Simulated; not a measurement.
**C$_{8}$H$_{5}$NO$_{2}$Ru (RuCp(CO)2(CN)) (triplet): density, localisation and related maps**

Input file:

```
crystal:
  periodic: [false, false, false]
  atoms:
    - {symbol: Ru, position_ang: [0.090363, -0.143321, -0.654363]}
    - {symbol: C, position_ang: [0.689442, -0.946161, 1.457416]}
    - {symbol: C, position_ang: [-0.737010, -0.886611, 1.383312]}
    - {symbol: C, position_ang: [-1.114227, 0.489485, 1.313965]}
    - {symbol: C, position_ang: [0.075796, 1.273610, 1.299160]}
    - {symbol: C, position_ang: [1.189220, 0.389005, 1.347173]}
    - {symbol: H, position_ang: [1.292527, -1.853313, 1.513259]}
    - {symbol: H, position_ang: [-1.417465, -1.737634, 1.416392]}
    - {symbol: H, position_ang: [-2.134630, 0.868332, 1.254047]}
    - {symbol: H, position_ang: [0.125815, 2.358695, 1.210542]}
    - {symbol: H, position_ang: [2.240068, 0.680041, 1.359500]}
    - {symbol: C, position_ang: [1.498283, -0.021902, -1.863813]}
    - {symbol: O, position_ang: [2.396116, 0.041820, -2.583371]}
    - {symbol: C, position_ang: [-0.768587, 1.456220, -1.639288]}
    - {symbol: O, position_ang: [-1.140397, 1.771993, -2.689134]}
    - {symbol: C, position_ang: [-0.854456, -1.452782, -1.762180]}
    - {symbol: N, position_ang: [-1.430869, -2.287446, -2.362615]}
basis:
  gaussian: {orbitals: def2-TZVP, initial_orbitals: start.molden}
magnetization: {spin_polarized: true, initial_magnetization: 2}
hamiltonian: {xc: pbe0, dispersion: d4}
scf: {omitted_lower_state_checks: [starts]}
output: {orbitals: {seedname: orbitals}}
```

Launched as:

```sh
dft run in.yaml --threads 4 --pin off --events-out ev --progress --plain --max-ram 6963MiB
```

Geometry: r2SCAN-D4/def2-SVP; core potentials replace the inner electrons of Ru.

Computed with UKS PBE0-D4/def2-TZVP.

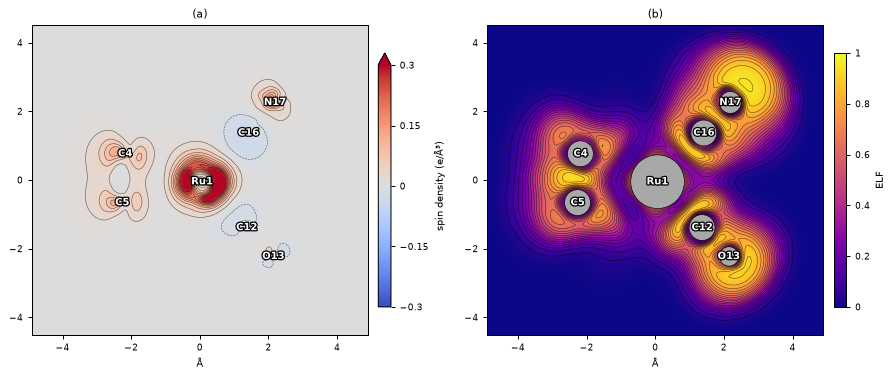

Figure 1. (a) spin density; (b) ELF on the plane of atoms C12, Ru1 and C16. Grey discs cover the atomic cores in the ELF map.

> Interpret the plot.

Atoms in the plane: Ru, C, O and N. C–O (1.15 Å): the ELF peaks at about 0.85 between the atoms: a multiple bond. C–N (1.18 Å): the ELF peaks at about 0.85 between the atoms; a multiple bond. C–C (1.43 Å): the ELF peaks at about 0.95 between the atoms (localised, covalent bonding). C–Ru (1.86 Å): the ELF peaks at about 0.85 in the valence shell of C, 0.6 Å from its nucleus, and is about 0.25 at the midpoint. C–Ru (1.96 Å): the ELF peaks at about 0.90 in the valence shell of C, 0.6 Å from its nucleus, and is about 0.35 at the midpoint. The ELF also peaks beside O13 and N17, away from the bonds: non-bonding electrons, paired or unpaired. The unpaired spin (2 electrons) lies mostly on Ru1 (about 1.1), C14 (about 0.3), N17 (about 0.2), C2 (about 0.1), O15 (about 0.1), C4 (about 0.1) and C5 (about 0.1), in electrons by Hirshfeld's partition.

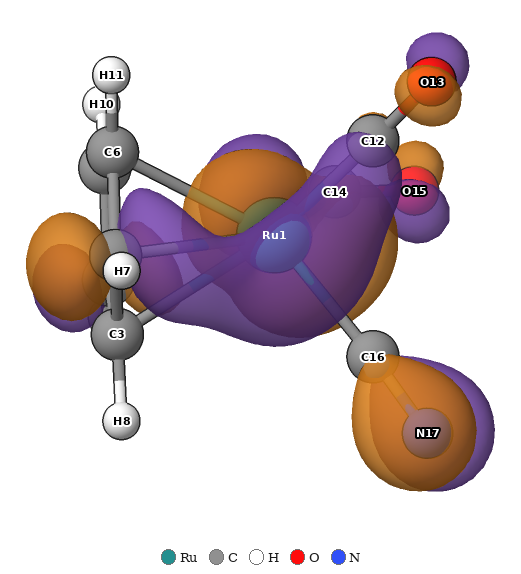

Figure 2. The LUMO (β) at ±0.1 Å⁻³ᐟ² (orange and purple are the two phases), seen across its widest extent.

> Where does this orbital lie, and at what energy?

It lies mainly on Ru1 (about 50 %), N17 (about 15 %) and C2 (about 5 %). Its energy is −4.36 eV.

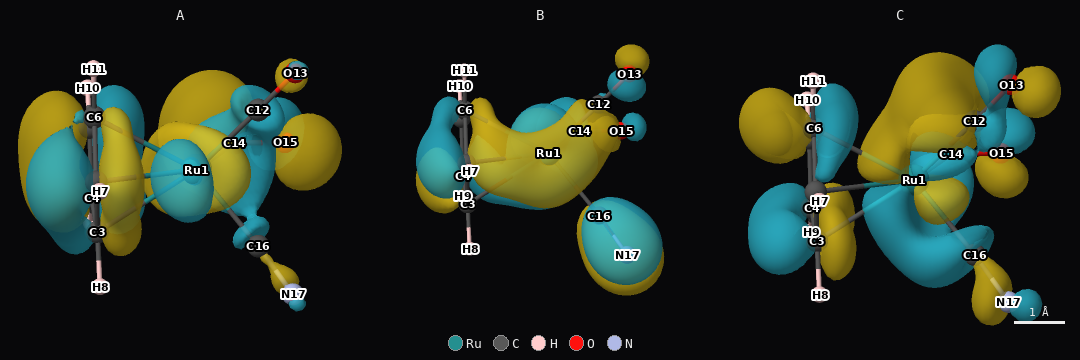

Figure 3. Three frontier orbitals at ±0.08 Å⁻³ᐟ² (yellow and cyan are the two phases), in no order.

> Which picture is the HOMO−1, the HOMO and the LUMO? All are α orbitals.

B is the HOMO−1 (α) (−7.76 eV). By Hirshfeld shares it lies mainly on Ru1 (about 40 %), N17 (about 20 %), C16 (about 10 %) and C2 (about 5 %). A is the HOMO (α) (−5.55 eV). It lies mainly on Ru1 (about 30 %), C14 (about 25 %), O15 (about 15 %), C5 (about 10 %), C2 (about 10 %) and C4 (about 5 %). C is the LUMO (α) (−1.74 eV). Its weight (Hirshfeld) is mainly on Ru1 (about 35 %), C12 (about 10 %), C6 (about 10 %) and C14 (about 10 %).

> What is the gap between the highest occupied and lowest empty α orbitals?

3.81 eV between the orbital energies.

Run time: the PBE0-D4/def2-TZVP single point behind this (17 atoms in its input) took 46 s on 4 threads of Intel Xeon at 2.6 GHz. The host was shared, so the time is rough. The program was a development build.
